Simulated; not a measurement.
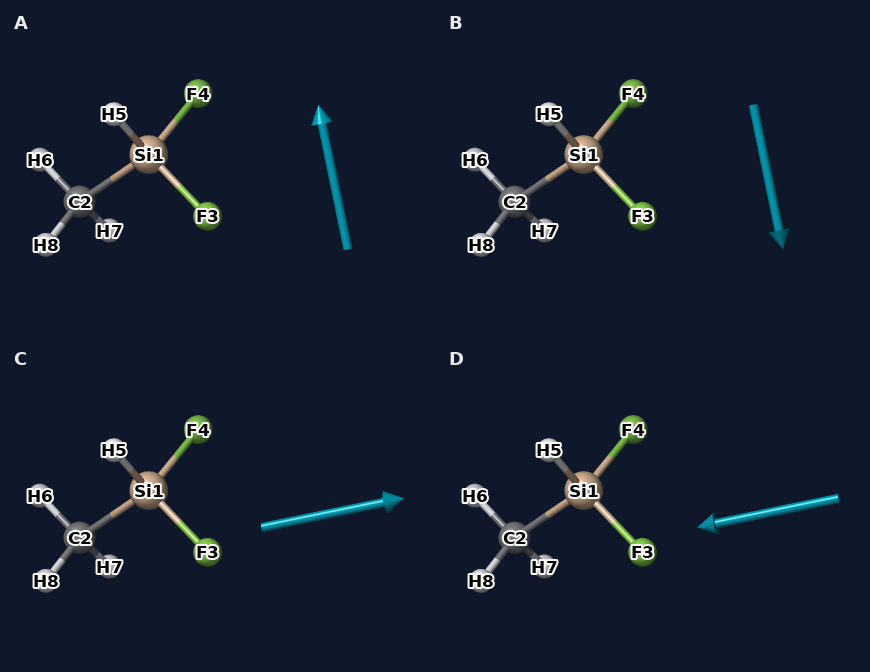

The same molecule four times, each with an arrow. The computed structure is the end point of a PBE0-D4/def2-TZVP optimisation. Method: RKS PBE0-D4/def2-TZVP.

Which arrow points along the dipole moment, from the negative to the positive end?

D. The dipole moment is 2.14 D; it points from the side of F3, F4 to the side of H6, H8 (the outermost atoms at the two ends).

Timing: the PBE0-D4/def2-TZVP relaxation behind this (8 atoms in its input) took 6 s (wall time) on 4 threads of Arm Neoverse V1. The host was shared with other jobs. The program was a development build.
